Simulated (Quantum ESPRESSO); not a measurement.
# Dipole at the next field: Ti2NOF MXene, 1 layer

How the rows were computed: Quantum ESPRESSO 7.5, PBEsol, GBRV ultrasoft; sawtooth field along the normal with dipole correction, ions clamped, threshold 1e-9 Ry; cell area 7.809 Å².

```
field (V/Å)  dipole (e Å a cell)
          0             −0.06392
        0.1             −0.04110
        0.2             −0.01834
```

To predict: What is the dipole at 0.3 V/Å, and what electrostatic thickness 4πα/A follows from the rows?

**Fit.** The slope is (−0.01834 − (−0.06392))/0.2 = 0.2279 e Å²/V, so 4πα/A = 180.95 × 0.2279/7.809 = 5.28 Å. Linear response gives p = −0.06392 + 0.2279 × (0.3) = 0.00445 e Å; a parabola through the three rows gives 0.00436.

What the calculation gave: p = 0.00441 e Å. The line misses by 0.1 % of the induced dipole and the parabola by 0.1 %. The response is linear over this range.

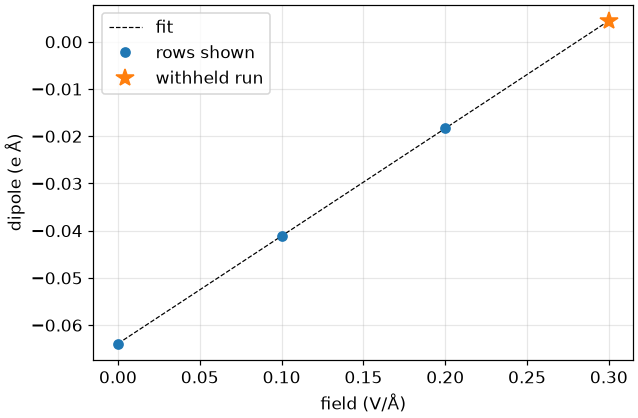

The rows shown, the fit and the withheld run.

Caveats: Electrons alone respond; local and semilocal functionals tend to overscreen.

Measured cost of this study's runs, whether or not they are used above (Quantum ESPRESSO's pw.x, SCF, PBEsol, Ti2NOF, 5 atoms, k-mesh 12×12×1, cutoff 40 Ry): 4 runs, 48 to 81 s each, on 4 MPI ranks of Arm Neoverse V2, shared host.

[Logs are printed without paths, hosts, clocks, repeated set-up lines and the standing remarks that a program may print on its own settings, such as how far it seeks lower states.]
